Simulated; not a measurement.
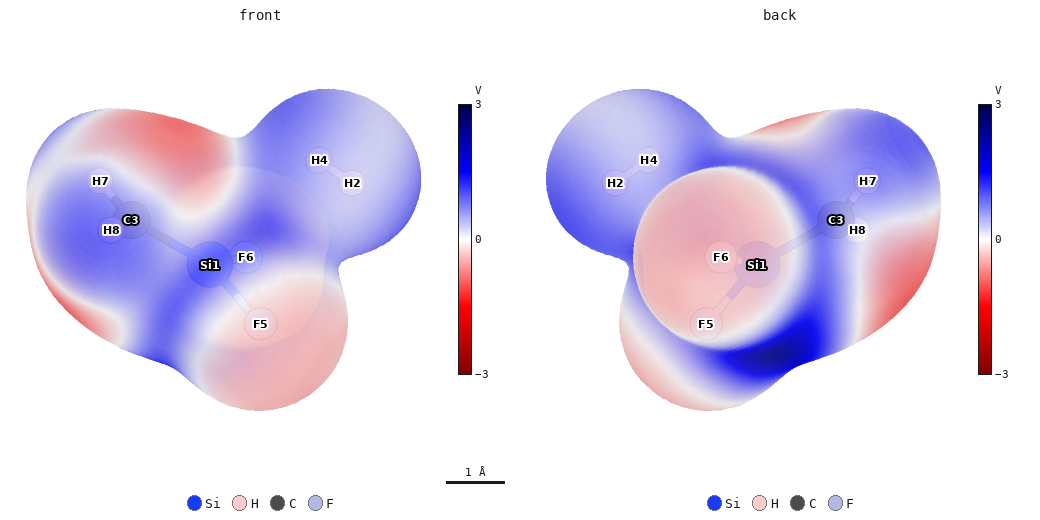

*CH$_{2}$F$_{2}$Si···H$_{2}$. The molecular electrostatic potential painted on the density surface at 0.002 e/bohr³, seen from the front and from behind; the colour scale runs from red (negative) to blue (positive).*

The product side of a reaction path; geometry: PBE0-D4/def2-TZVP.

These are results of an electronic-structure code, RKS PBE0-D4/def2-TZVPP, not measurements.

Input

```
crystal:
  periodic: [false, false, false]
  atoms:
    - {symbol: Si, position_ang: [-0.452478, 0.540044, 0.199024]}
    - {symbol: H, position_ang: [0.142362, -1.951898, 1.555317]}
    - {symbol: C, position_ang: [0.362594, 0.766079, -1.244317]}
    - {symbol: H, position_ang: [0.528795, -1.906175, 0.914553]}
    - {symbol: F, position_ang: [0.022466, 0.992896, 1.629887]}
    - {symbol: F, position_ang: [-1.864970, -0.128473, 0.388715]}
    - {symbol: H, position_ang: [-0.064630, 0.430813, -2.179078]}
    - {symbol: H, position_ang: [1.325760, 1.256712, -1.264001]}
basis:
  gaussian: {orbitals: def2-TZVPP}
hamiltonian: {xc: pbe0, dispersion: d4}
output: {orbitals: {seedname: orbitals}}
```

Launched as:

```sh
dft run in.yaml --threads 2 --pin off --events-out ev --progress --plain --max-ram 4352MiB
```

### Where is the surface potential most negative and most positive?

The most negative region (about −0.9 V) lies over the π face of C3, the most positive (about +2.2 V) over Si1.

Run time: the PBE0-D4/def2-TZVPP run behind this (8 atoms in its input) needed 1.1 s of wall time on 2 threads of AMD EPYC 9R45. The host was shared, so the time is rough. The program was a development build.
